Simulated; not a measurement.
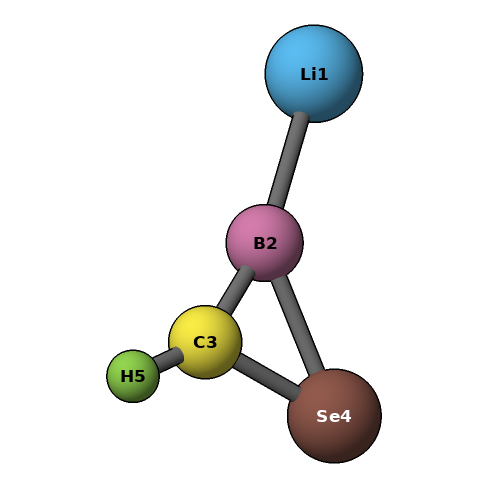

The questions are on Mulliken charges. Charge +1, singlet. Computed geometry: PBE0-D4/def2-TZVP optimisation. No frequency run is at hand to confirm it as a minimum. Properties computed with RKS PBE0-D4/def2-TZVP.

> Which atom carries the highest charge (most positive or least negative)?

Li1 (0.84 e).

> And the lowest?

B2 (−0.41 e).

Give the Mulliken charges atom by atom.

```tsv
atom	value (e)
Li1	0.84
B2	−0.41
C3	−0.04
Se4	0.37
H5	0.23
```

Mulliken values depend strongly on the basis set and can even reverse the polarity of a bond.

The PBE0-D4/def2-TZVP relaxation behind this (5 atoms in its input) took 29 s of wall time on 2 threads of Arm Neoverse V1. The host was shared with other jobs. The program was a development build.
